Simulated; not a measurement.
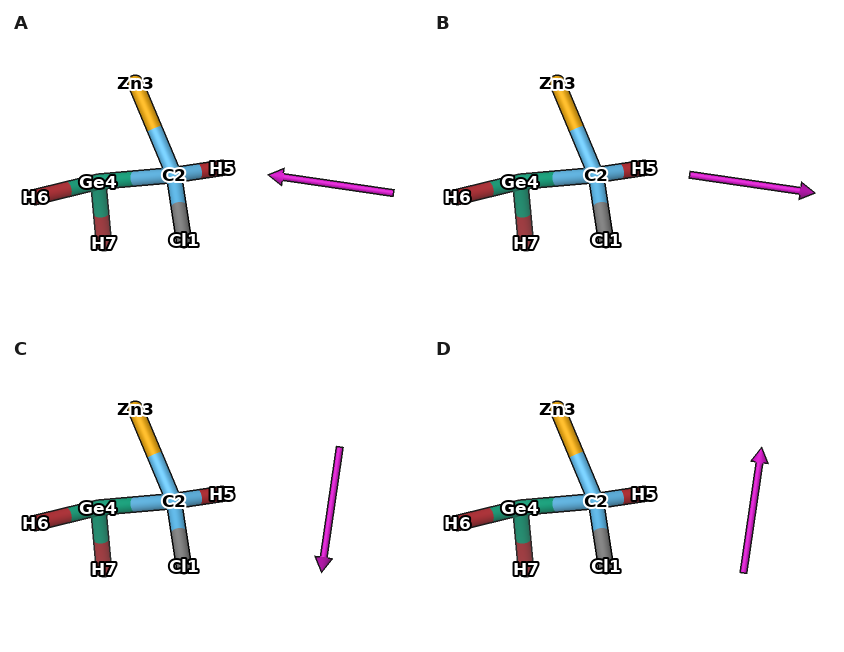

The same molecule four times, each with an arrow. Computed geometry: PBE-D4/def2-SVP optimisation. No frequency run is at hand to confirm it as a minimum. Method: RKS PBE-D4/def2-SVP.

> Which arrow points along the dipole moment, from the negative to the positive end?

D. The dipole moment is 2.73 D; it points from the side of H7 to the side of Zn3 (the outermost atoms at the two ends).

Cost: the run behind this (7 atoms in its input) took 24 s of wall time on 4 threads (processor not recorded). The program was a development build.
